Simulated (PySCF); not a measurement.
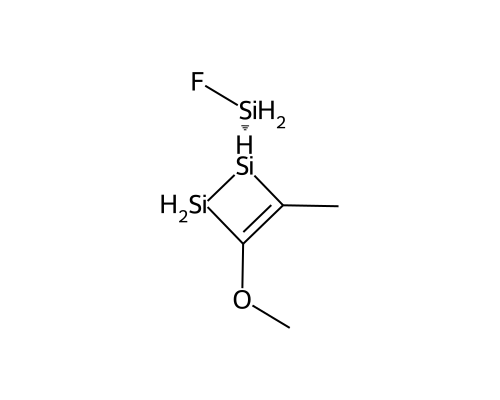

Skeletal drawing of a molecule.

Question: Give its SMILES.

Answer: COC1=C(C)[Si@@H]([SiH2]F)[SiH2]1

Question: What is the molecular formula?

Answer: C4H11FOSi3.

Question: An optimisation with GFN2-xTB gave a structure of which point group?

Answer: C1.

The parts below concern this one geometry. Atoms keep their numbers from picture to picture. The computed structure is the end point of a GFN2-xTB optimisation. No frequency run is at hand to confirm it as a minimum.

## Bond orders

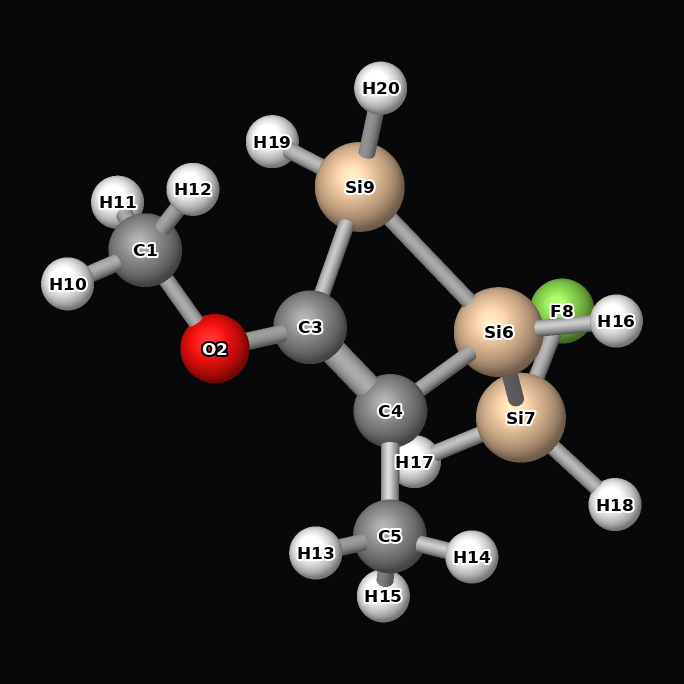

The thickness of each stick grows with its Mayer bond order. No frequency run is at hand to confirm it as a minimum. Level of theory: PBE0/pcSseg-1 (PySCF 2.14.0).

List the Mayer bond orders of C1–O2, O2–C3, C3–C4, C3–Si9, C4–C5, C4–Si6, Si6–Si7, Si6–Si9, Si7–F8 (bonds between heavy atoms, one of each equivalent set).

```
   bond  Mayer order  length (Å)
  C1–O2         0.91       1.402
  O2–C3         1.00       1.363
  C3–C4         1.74       1.351
 C3–Si9         0.89       1.907
  C4–C5         1.05       1.491
 C4–Si6         0.86       1.897
Si6–Si7         0.87       2.304
Si6–Si9         0.91       2.345
 Si7–F8         0.90       1.621
```

## Dipole moment

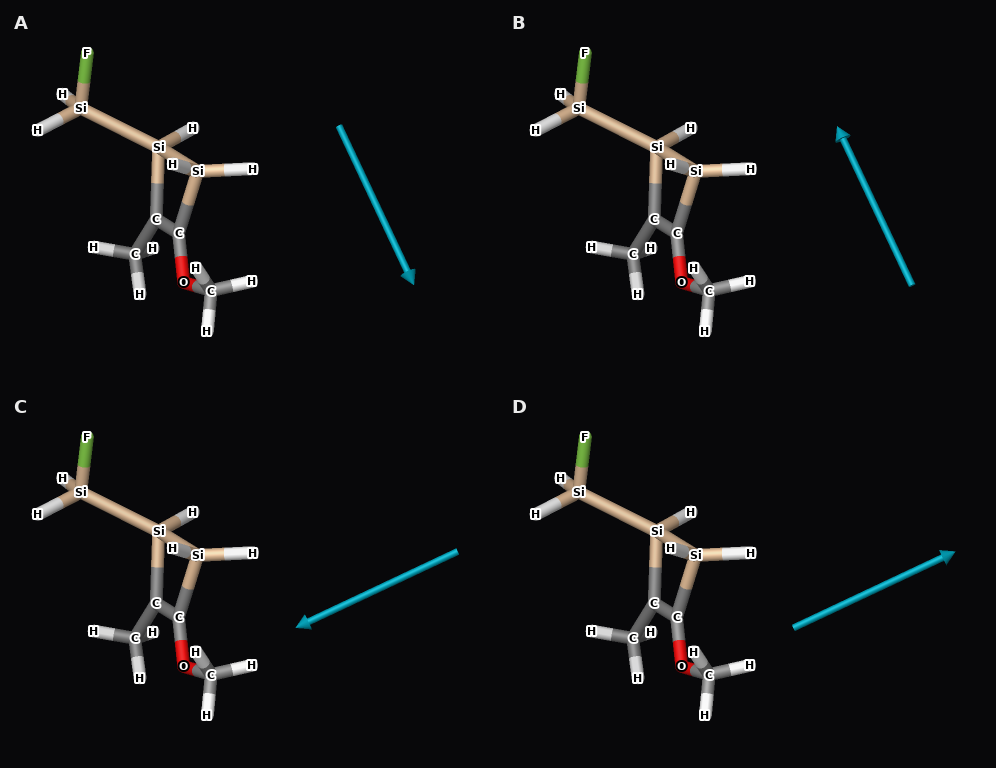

The same molecule four times, each with an arrow. No frequency run is at hand to confirm it as a minimum. Properties computed with PBE0/pcSseg-1, gas phase (PySCF 2.14.0).

Question: Which arrow points along the dipole moment, from the negative to the positive end?

Answer: A. The dipole moment is 2.39 D.

## NMR shielding

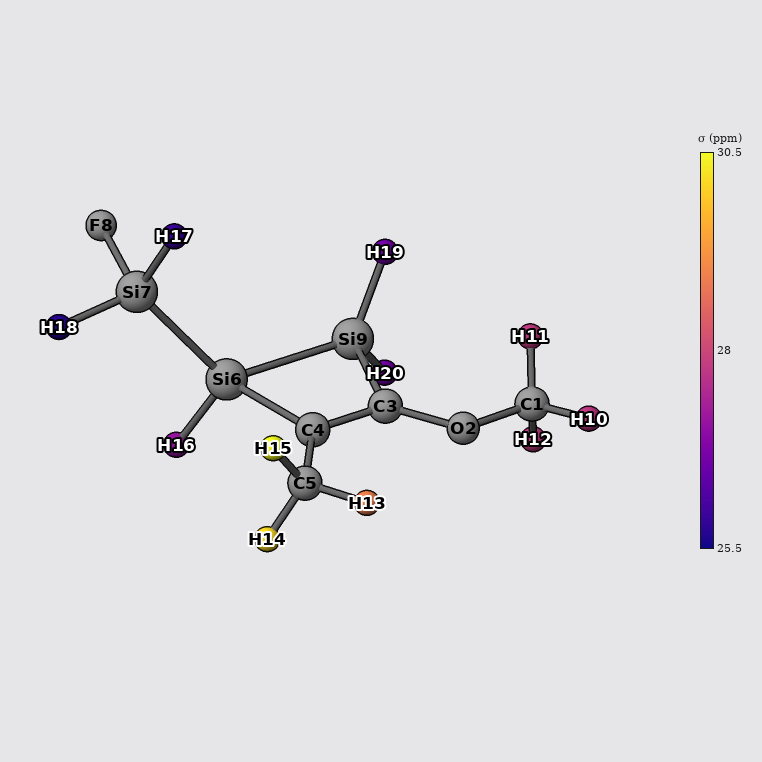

Atoms are coloured by their isotropic NMR shieldings (H only, the others grey). No frequency run is at hand to confirm it as a minimum. Level of theory: GIAO PBE0/pcSseg-1 NMR shielding, non-relativistic, gas phase (PySCF 2.14.0).

Question: Which H atom is the most shielded (lowest chemical shift)?

Answer: H15 (30.50 ppm).

Question: Which H atom is the least shielded (highest chemical shift)?

Answer: H18 (25.72 ppm).

Question: How wide is the range of H shifts?

Answer: 4.78 ppm.

Give the isotropic NMR shieldings of the H atoms atom by atom.

```tsv
atom	σ (ppm)
H10	27.75
H11	27.79
H12	27.82
H13	28.97
H14	30.16
H15	30.50
H16	27.12
H17	25.93
H18	25.72
H19	26.60
H20	26.67
```

The geometry is semi-empirical. Around Si such bond lengths and angles can be off by a tenth of an ångström or more and by several degrees, and values that hang on the shape move with them.

Timing: the PBE0/pcSseg-1 NMR shielding run behind this (20 atoms in its input) took 87 s (wall time) on one thread of Arm Neoverse N1, with a peak memory of 1.1 GiB. The host was shared, so the time is rough.
